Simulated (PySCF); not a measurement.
**Run report: SiPH4Cl, geometry relaxation**

- system: SiPH4Cl, SMILES P[SiH2]Cl
- method: PBE0-D3(BJ)/def2-SVP geometry optimisation, gas phase (PySCF 2.14.0)

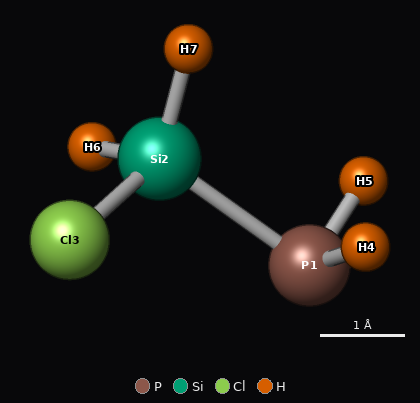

Fig. 1: The starting structure (ball-and-stick view, seen at a tilt; atoms are numbered from 1 in the order of the input). Bond lengths as drawn: Cl–Si 2.02 Å, H–P 1.36 to 1.38 Å, H–Si 1.46 to 1.47 Å and P–Si 2.27 Å.

### The input
```
{"job": {"xc": "PBE0", "basis": "def2-SVP", "d3": "d3bj", "grid": 1, "shake": 0.01, "kind": "geom"}, "charge": 0, "multiplicity": 1}
P      1.355720    -0.178120    -0.671320
Si    -0.766620     0.212130     0.027030
Cl    -1.938980    -1.259250    -0.718170
H      1.593670    -1.244550     0.139830
H      1.905780     0.718220     0.217130
H     -1.201820     1.500800    -0.528180
H     -0.913800     0.221670     1.483760
```

The first line tells a small driver script what to run in PySCF; the rest is the geometry in Å.

Launch command:
```bash
OMP_NUM_THREADS=1 python <driver script> task.json out
```

### Output
```
step   0  E = -1092.74518056  max force = 0.034854
step   1  E = -1092.74939708  max force = 0.008506
step   2  E = -1092.74984460  max force = 0.002962
step   3  E = -1092.74989989  max force = 0.000706
step   4  E = -1092.74990397  max force = 0.000507
step   5  E = -1092.74989773  max force = 0.001138
step   6  E = -1092.74989395  max force = 0.001242
step   7  E = -1092.74989774  max force = 0.000681
step   8  E = -1092.74989774  max force = 0.000755
step   9  E = -1092.74990065  max force = 0.000455
step  10  E = -1092.74990323  max force = 0.000274
optimisation converged
```

### Trajectory as extended XYZ (Å, eV, eV/Å), 11 frames, from step=0 to step=10
```
7
Properties=species:S:1:pos:R:3:forces:R:3 step=0 energy=-29735.11093
P     1.3557   -0.1781   -0.6713   -0.7540   0.5436  -1.7923
Si   -0.7666    0.2121    0.0270    0.8798   0.2038  -0.0007
Cl   -1.9390   -1.2592   -0.7182   -0.5915  -0.7072  -0.3599
H     1.5937   -1.2446    0.1398    0.1363  -1.3319   0.9961
H     1.9058    0.7182    0.2171    0.4893   0.8950   0.7734
H    -1.2018    1.5008   -0.5282   -0.0929   0.3707  -0.1411
H    -0.9138    0.2217    1.4838   -0.0669   0.0260   0.5245
7
Properties=species:S:1:pos:R:3:forces:R:3 step=1 energy=-29735.22567
P    -0.1224   -1.2245   -1.7897    0.1599  -0.1515   0.4374
Si   -2.2078   -0.8829   -0.9932   -0.2957  -0.2069  -0.1425
Cl   -3.4448   -2.3945   -1.7522    0.2537   0.2869   0.1461
H     0.1230   -2.3488   -0.9073   -0.0674   0.3418  -0.2377
H     0.4495   -0.2580   -0.8771   -0.1303  -0.2151  -0.1749
H    -2.6993    0.4277   -1.5096    0.0187  -0.0239  -0.0016
H    -2.3465   -0.9001    0.4926    0.0611  -0.0312  -0.0267
7
Properties=species:S:1:pos:R:3:forces:R:3 step=2 energy=-29735.23784
P    -0.1260   -1.2316   -1.7875    0.0432  -0.0391   0.0866
Si   -2.2084   -0.8800   -0.9955   -0.1523  -0.1242  -0.0854
Cl   -3.4360   -2.3853   -1.7462    0.1034   0.1343   0.0669
H     0.1111   -2.3363   -0.9066   -0.0189   0.0590  -0.0439
H     0.4360   -0.2741   -0.8799   -0.0114  -0.0256  -0.0330
H    -2.6965    0.4306   -1.5108    0.0055   0.0015   0.0034
H    -2.3287   -0.9045    0.4900    0.0306  -0.0059   0.0053
7
Properties=species:S:1:pos:R:3:forces:R:3 step=3 energy=-29735.23935
P    -0.1276   -1.2380   -1.7870    0.0016   0.0045  -0.0315
Si   -2.2104   -0.8793   -0.9977   -0.0363  -0.0329  -0.0211
Cl   -3.4385   -2.3754   -1.7420    0.0140   0.0318   0.0151
H     0.1023   -2.3351   -0.9033    0.0016  -0.0271   0.0215
H     0.4361   -0.2802   -0.8859    0.0087   0.0156   0.0065
H    -2.6945    0.4339   -1.5093    0.0015   0.0047   0.0050
H    -2.3158   -0.9071    0.4889    0.0089   0.0033   0.0044
7
Properties=species:S:1:pos:R:3:forces:R:3 step=4 energy=-29735.23946
P    -0.1287   -1.2438   -1.7890   -0.0033   0.0007  -0.0261
Si   -2.2107   -0.8785   -0.9981    0.0038   0.0004   0.0004
Cl   -3.4452   -2.3675   -1.7388   -0.0105   0.0014   0.0012
H     0.0986   -2.3388   -0.9012    0.0020  -0.0177   0.0154
H     0.4378   -0.2834   -0.8916    0.0038   0.0082   0.0038
H    -2.6912    0.4372   -1.5068    0.0021   0.0040   0.0034
H    -2.3090   -0.9064    0.4891    0.0021   0.0029   0.0019
7
Properties=species:S:1:pos:R:3:forces:R:3 step=5 energy=-29735.23929
P    -0.1328   -1.2609   -1.7962   -0.0100  -0.0119   0.0002
Si   -2.2096   -0.8751   -0.9972    0.0585   0.0471   0.0290
Cl   -3.4663   -2.3453   -1.7283   -0.0408  -0.0377  -0.0153
H     0.0898   -2.3501   -0.8976    0.0003   0.0073  -0.0051
H     0.4419   -0.2948   -0.9088   -0.0047  -0.0082  -0.0060
H    -2.6785    0.4473   -1.4994    0.0039   0.0028  -0.0010
H    -2.2929   -0.9023    0.4912   -0.0071   0.0005  -0.0018
7
Properties=species:S:1:pos:R:3:forces:R:3 step=6 energy=-29735.23919
P    -0.1364   -1.2729   -1.8020   -0.0112  -0.0170   0.0171
Si   -2.2078   -0.8716   -0.9954    0.0639   0.0539   0.0323
Cl   -3.4813   -2.3302   -1.7194   -0.0407  -0.0403  -0.0157
H     0.0841   -2.3589   -0.8978   -0.0018   0.0184  -0.0158
H     0.4448   -0.3045   -0.9204   -0.0071  -0.0159  -0.0125
H    -2.6683    0.4548   -1.4949    0.0052   0.0014  -0.0024
H    -2.2835   -0.8978    0.4935   -0.0083  -0.0006  -0.0030
7
Properties=species:S:1:pos:R:3:forces:R:3 step=7 energy=-29735.23929
P    -0.1384   -1.2786   -1.8056   -0.0060  -0.0209   0.0350
Si   -2.2057   -0.8693   -0.9935    0.0258   0.0268   0.0148
Cl   -3.4898   -2.3236   -1.7138   -0.0116  -0.0100  -0.0014
H     0.0825   -2.3643   -0.9002   -0.0052   0.0269  -0.0242
H     0.4457   -0.3102   -0.9253   -0.0067  -0.0207  -0.0194
H    -2.6618    0.4587   -1.4933    0.0063  -0.0004  -0.0025
H    -2.2809   -0.8938    0.4954   -0.0026  -0.0017  -0.0024
7
Properties=species:S:1:pos:R:3:forces:R:3 step=8 energy=-29735.23929
P    -0.1414   -1.2863   -1.8097   -0.0053  -0.0201   0.0388
Si   -2.2037   -0.8663   -0.9915    0.0062   0.0138   0.0064
Cl   -3.4997   -2.3141   -1.7067    0.0031   0.0035   0.0047
H     0.0789   -2.3706   -0.9026   -0.0063   0.0257  -0.0248
H     0.4474   -0.3180   -0.9324   -0.0043  -0.0207  -0.0215
H    -2.6540    0.4637   -1.4911    0.0065  -0.0006  -0.0022
H    -2.2758   -0.8896    0.4975    0.0001  -0.0016  -0.0014
7
Properties=species:S:1:pos:R:3:forces:R:3 step=9 energy=-29735.23937
P    -0.1431   -1.2891   -1.8110   -0.0064  -0.0141   0.0234
Si   -2.2029   -0.8647   -0.9901   -0.0073   0.0026  -0.0003
Cl   -3.5023   -2.3112   -1.7039    0.0102   0.0127   0.0088
H     0.0772   -2.3727   -0.9044   -0.0048   0.0119  -0.0144
H     0.4484   -0.3217   -0.9353    0.0011  -0.0130  -0.0163
H    -2.6508    0.4658   -1.4906    0.0052   0.0004  -0.0013
H    -2.2749   -0.8875    0.4988    0.0020  -0.0005   0.0002
7
Properties=species:S:1:pos:R:3:forces:R:3 step=10 energy=-29735.23944
P    -0.1438   -1.2891   -1.8108   -0.0075  -0.0118   0.0111
Si   -2.2031   -0.8643   -0.9896   -0.0063   0.0015  -0.0017
Cl   -3.5008   -2.3119   -1.7043    0.0081   0.0141   0.0100
H     0.0764   -2.3724   -0.9045   -0.0029   0.0034  -0.0078
H     0.4491   -0.3223   -0.9361    0.0041  -0.0069  -0.0110
H    -2.6507    0.4661   -1.4904    0.0033   0.0003  -0.0010
H    -2.2755   -0.8872    0.4993    0.0012  -0.0005   0.0004
```

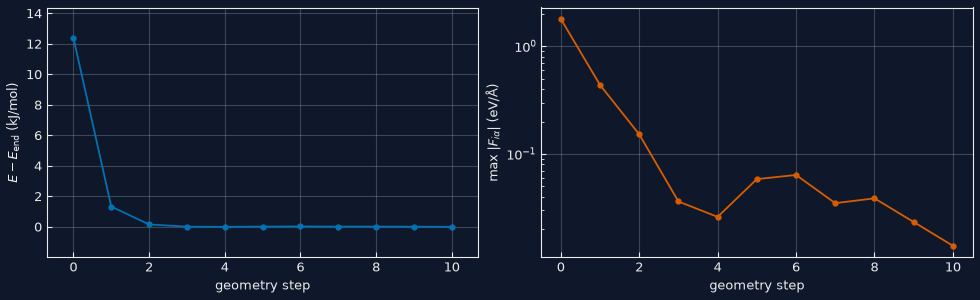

Fig. 2: Progress of the relaxation, step by step (steps are counted from 0).

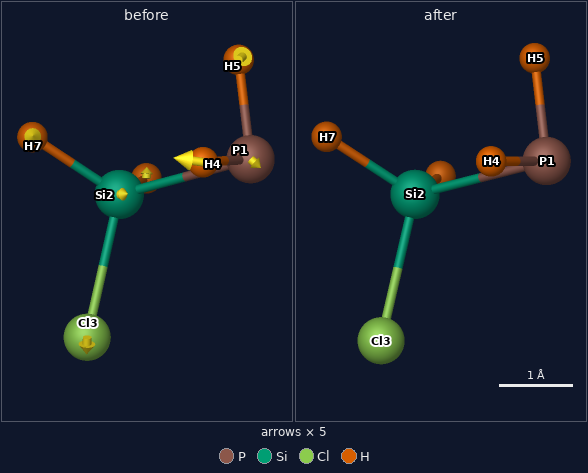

Fig. 3: Before (left) and after (right) the relaxation, at one scale (ball-and-stick view, seen at a tilt). The yellow arrows give the displacements, magnified 5 times. After 10 geometry steps the energy has fallen by 12.4 kJ/mol. Largest force component: 1.8 eV/Å at the start, 0.014 eV/Å at the end. H4 moves most after the best rigid fit: 0.085 Å. By element the largest moves are H 0.085 Å, Cl 0.052 Å, P 0.038 Å, Si 0.031 Å. Among the contacts that change: P1–H4 1.361 → 1.429 Å, P1–H5 1.377 → 1.432 Å, Si2–Cl3 2.024 → 2.071 Å, Si2–H7 1.464 → 1.491 Å. Among the angles that change: Si2–P1–H4 96.6° → 93.0°. (Atoms are counted from 1 in the order of the input.)

### Results in brief

```tsv
quantity	value
outcome	converged
total energy	−1092.749903 hartree
dipole moment	1.81 D
point group	C1
hardware	1 CPU thread, shared host
wall time	30 s
peak memory	0.33 GiB
```

Hardware used: one thread of Arm Neoverse N1. The machine was shared with other jobs.
